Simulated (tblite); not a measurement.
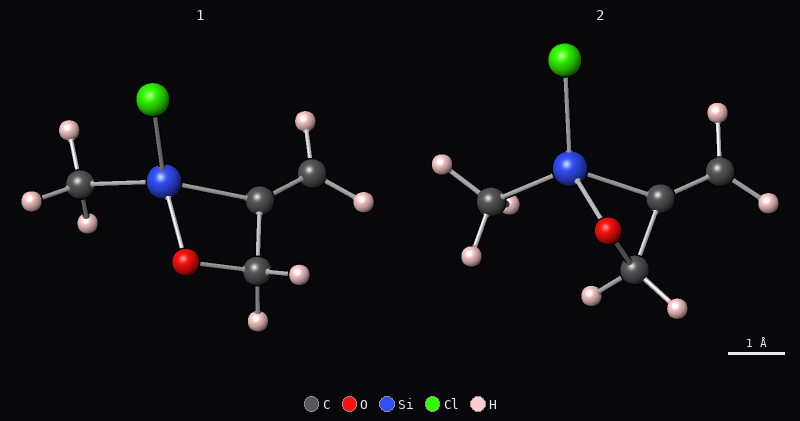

Two geometries of C₄H₇ClOSi, drawn at one scale. One is the start of a relaxation, the other its converged end. A ball-and-stick model, seen at a tilt.

All numbers below come from tblite 0.8.0, GFN2-xTB geometry optimisation, gas phase. 

**Which of the two is the end point?**

Structure 1 is the relaxed one. After 124 geometry steps the energy has fallen by 1.370 eV. An H atom moves most after the best rigid fit: 1.30 Å. By element the largest moves are H 1.30 Å, Cl 1.02 Å, O 0.77 Å, C 0.45 Å, Si 0.26 Å. Some distances before and after: Cl–Si 2.077 → 2.017 Å, C–Si 1.836 → 1.894 Å, C–H 1.119 → 1.085 Å, C–O 1.401 → 1.434 Å. Among the angles between lasting bonds that change: C–C–O 89.2° → 99.0°, C–O–Si 88.6° → 97.5°, C–C–C 138.7° → 130.7°. Among other motions, torsion angles change about C–Si by about 60°, C–O by about 45°, C–C by about 40°. The run took 1.5 s on 1 thread of Arm Neoverse N1, with other jobs on the host.
